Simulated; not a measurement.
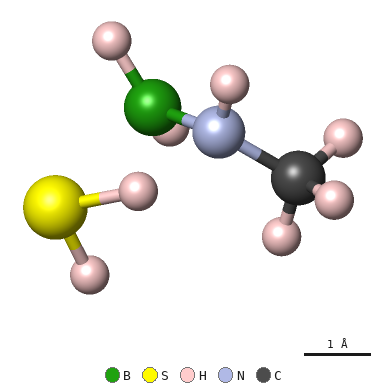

CH8BNS, before the saddle-point search. A ball-and-stick model, seen at a tilt.

The reaction that was planned forms B1–N6, S2–H5 and breaks B1–S2, H5–N6 (atoms numbered from 1 in input order).

Method: RKS PBE0-D4/def2-TZVP.

Input file:
```yaml
crystal:
  periodic: [false, false, false]
  atoms:
    - {symbol: B, position_ang: [-1.118079, -0.458459, -0.152936]}
    - {symbol: S, position_ang: [-0.617873, -1.382966, 1.804017]}
    - {symbol: H, position_ang: [-0.807080, -1.300161, -0.967616]}
    - {symbol: H, position_ang: [-2.291450, -0.208511, 0.014623]}
    - {symbol: H, position_ang: [-0.073344, -0.069896, 1.372772]}
    - {symbol: N, position_ang: [-0.173081, 0.710398, 0.028284]}
    - {symbol: C, position_ang: [1.051154, 0.782217, -0.743313]}
    - {symbol: H, position_ang: [0.479669, -2.052755, 1.389547]}
    - {symbol: H, position_ang: [-0.639418, 1.610554, 0.099179]}
    - {symbol: H, position_ang: [1.614143, -0.157929, -0.631167]}
    - {symbol: H, position_ang: [0.877263, 0.927268, -1.825251]}
    - {symbol: H, position_ang: [1.698096, 1.600140, -0.388140]}
basis:
  gaussian: {orbitals: def2-TZVP}
hamiltonian: {xc: pbe0, dispersion: d4}
saddle:
  f_tol: 0.01
  max_steps: 50
  order_check: false
  mode_guess:
    - [-0.0080, 0.3001, -0.2943]
    - [0.1309, -0.0272, 0.2817]
    - [0.0172, -0.0147, 0.0396]
    - [-0.0110, 0.0130, 0.0204]
    - [-0.0804, -0.5063, 0.5104]
    - [-0.1398, 0.0769, -0.3591]
    - [-0.0103, 0.0261, -0.0833]
    - [0.0325, -0.0067, 0.0218]
    - [-0.0101, 0.0938, -0.0381]
    - [-0.0228, 0.0169, -0.0064]
    - [0.1207, 0.0286, -0.0959]
    - [-0.0188, -0.0004, 0.0032]
```

### What does the optimiser find from here?

The atom that moves furthest after the best rigid fit is H10 (0.049 Å). Largest moves by element: H 0.049 Å, S 0.033 Å, C 0.018 Å, N 0.015 Å, B 0.006 Å. Among the contacts that change: B1–H3 1.212 → 1.199 Å, C7–H11 1.105 → 1.096 Å, C7–H10 1.102 → 1.093 Å, S2–H8 1.351 → 1.343 Å. The search converged after 10 steps with a largest force component of 0.0018 eV/Å and a curvature of −7.13 eV/Å² along the mode that it followed. The run took about 5 core-minutes on a shared host.

Final geometry:

```xyz
12

B    -1.1223   -0.4548   -0.1507
S    -0.5992   -1.3886    1.7776
H    -0.8225   -1.2778   -0.9698
H    -2.2819   -0.2132    0.0345
H    -0.0768   -0.0614    1.3513
N    -0.1846    0.7195    0.0279
C     1.0516    0.7706   -0.7296
H     0.5017   -2.0296    1.3530
H    -0.6396    1.6193    0.0832
H     1.6046   -0.1605   -0.5828
H     0.8839    0.8838   -1.8067
H     1.6852    1.5926   -0.3880
```
